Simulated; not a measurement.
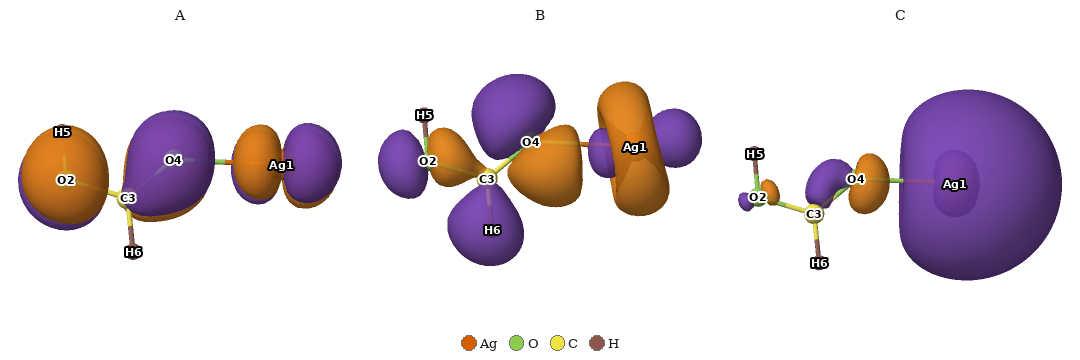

CH$_{2}$AgO$_{2}$ (charge +1). Three frontier orbitals at ±0.08 Å⁻³ᐟ² (orange and purple are the two phases), in no order.

Geometry: PBE0-D4/def2-TZVP; core potentials replace the inner electrons of Ag.

Level of theory: RKS PBE0-D4/def2-TZVPPD.

```yaml
atoms:
  - { symbol: Ag, position_ang: [-0.4331, -0.4393, -2.8004] }
  - { symbol: O, position_ang: [0.3664, 0.3576, 1.4162] }
  - { symbol: C, position_ang: [-0.1800, -0.1594, 0.3654] }
  - { symbol: O, position_ang: [0.1496, 0.1240, -0.7784] }
  - { symbol: H, position_ang: [1.0637, 0.9924, 1.1757] }
  - { symbol: H, position_ang: [-0.9666, -0.8754, 0.6216] }
```

Question: Which picture is the HOMO−1, the HOMO and the LUMO?

Answer: A is the HOMO−1 (−14.70 eV). It lies mainly on O4 (about 35 %), O2 (about 30 %), Ag1 (about 25 %) and C3 (about 10 %); it changes sign across the molecular plane (π type); π-antibonding (a node) across Ag1–O4. B is the HOMO (−13.94 eV). Its weight (Hirshfeld) is mainly on O4 (about 45 %), Ag1 (about 35 %), C3 (about 10 %) and O2 (about 5 %); it is symmetric in the molecular plane (an in-plane orbital: σ, lone-pair or in-plane π type). C is the LUMO (−8.01 eV). Its weight (Hirshfeld) is mainly on Ag1 (about 95 %).

Question: What is the HOMO–LUMO gap?

Answer: 5.93 eV between the orbital energies.

The PBE0-D4/def2-TZVPPD run behind this (6 atoms in its input) took 0.85 s (wall time) on 4 threads of AMD EPYC 9R45. The command was `dft run in.yaml --threads 4 --pin off --events-out ev --progress --plain --max-ram 9574MiB`. The host was shared, and the program was a development build.
